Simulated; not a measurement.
## Electronic structure of CH8BCl2NSi in real space

Input

```
crystal:
  periodic: [false, false, false]
  atoms:
    - {symbol: C, position_ang: [-1.148480, -1.581348, 0.852177]}
    - {symbol: B, position_ang: [-0.678554, -0.095713, 0.560174]}
    - {symbol: Cl, position_ang: [0.248122, 0.670481, 1.986821]}
    - {symbol: Cl, position_ang: [-2.046503, 1.003645, -0.039567]}
    - {symbol: N, position_ang: [0.405573, -0.070418, -0.649422]}
    - {symbol: Si, position_ang: [1.337415, 1.495685, -0.804946]}
    - {symbol: H, position_ang: [-0.317226, -2.222723, 1.165018]}
    - {symbol: H, position_ang: [-1.626917, -2.038331, -0.020674]}
    - {symbol: H, position_ang: [-1.882130, -1.591223, 1.660759]}
    - {symbol: H, position_ang: [1.056384, -0.838148, -0.489984]}
    - {symbol: H, position_ang: [-0.096567, -0.283432, -1.509338]}
    - {symbol: H, position_ang: [2.588409, 1.324106, -0.042389]}
    - {symbol: H, position_ang: [1.647521, 1.572150, -2.256054]}
    - {symbol: H, position_ang: [0.500252, 2.626066, -0.383875]}
basis:
  gaussian: {orbitals: def2-TZVPP}
hamiltonian: {xc: pbe0, dispersion: d4}
output: {orbitals: {seedname: orbitals}}
```

Command:

```sh
dft run in.yaml --threads 8 --pin off --events-out ev --progress --plain --max-ram 20889MiB
```

Geometry: PBE0-D4/def2-TZVP.

Computed with an electronic-structure code, RKS PBE0-D4/def2-TZVPP.

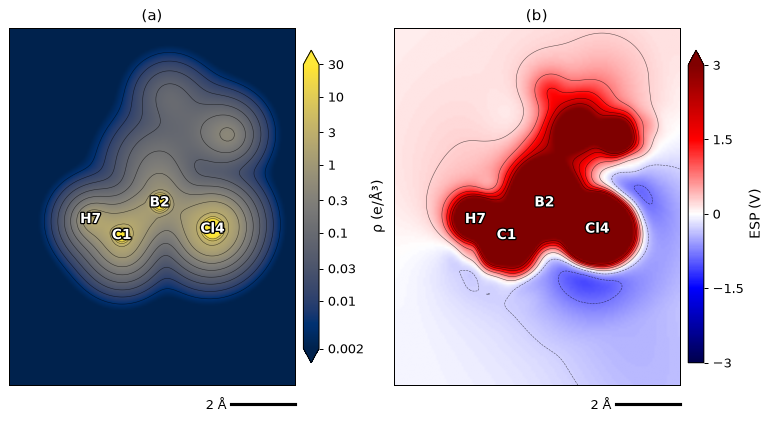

Figure 1. (a) electron density; (b) molecular electrostatic potential on the plane of atoms C1, B2 and Cl4.

Question: Read the bonding off the picture.

Answer: The section cuts through C, B, Cl and H sites.
C–B (1.59 Å): ρ at the midpoint is about 1.4 e/Å³.
B–Cl (1.85 Å): ρ at the midpoint is about 1.1 e/Å³.
C–H (1.10 Å): ρ is about 1.9 e/Å³ halfway.
In this plane, outside the dense part of the molecule, the potential is most negative (−1.1 V) near Cl4.

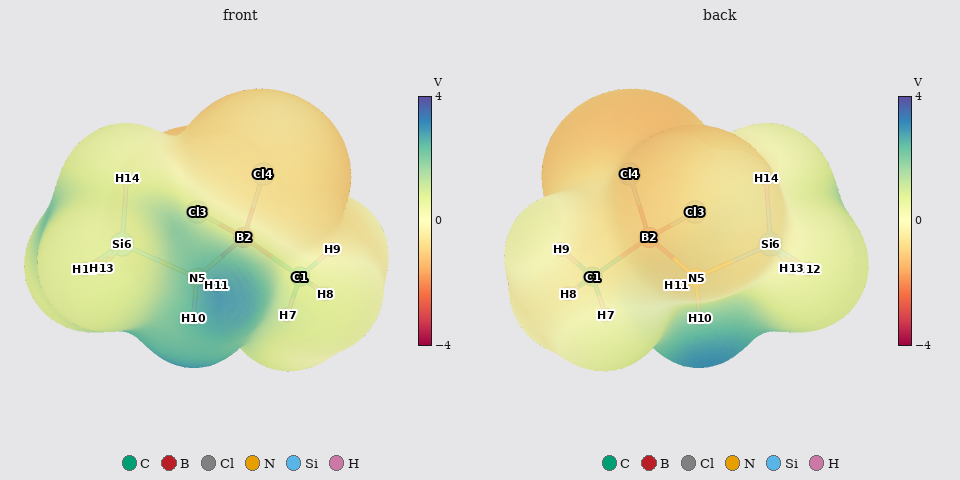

Figure 2. The electrostatic potential painted on the density surface at 0.002 e/bohr³, seen from the front and from behind; the colour scale runs from red (negative) to blue (positive).

Question: Describe the electrostatic potential map.

Answer: The most negative region (about −1.3 V, or −30 kcal/mol for a unit charge) lies over Cl3 and Cl4, the most positive (about +3.0 V, or +69 kcal/mol for a unit charge) over H10 and H11.

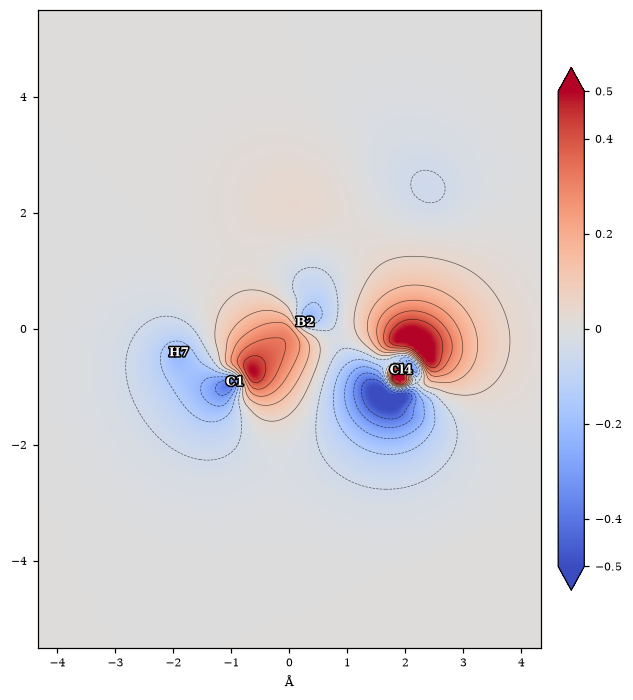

Figure 3. One frontier orbital on the plane of atoms B2, C1 and H7 (values in Å⁻³ᐟ²; the overall sign is arbitrary).

Question: Which orbital is it: HOMO or LUMO?

Answer: The HOMO, at −7.88 eV. By Hirshfeld shares it lies mainly on Cl4 (about 60 %), Cl3 (about 15 %), C1 (about 10 %) and B2 (about 5 %).

Timing: a run of the PBE0-D4/def2-TZVPP single point behind this (14 atoms in its input) took 9.1 s (wall time) on 8 threads of AMD EPYC. The host was shared with other jobs. The program was a development build.
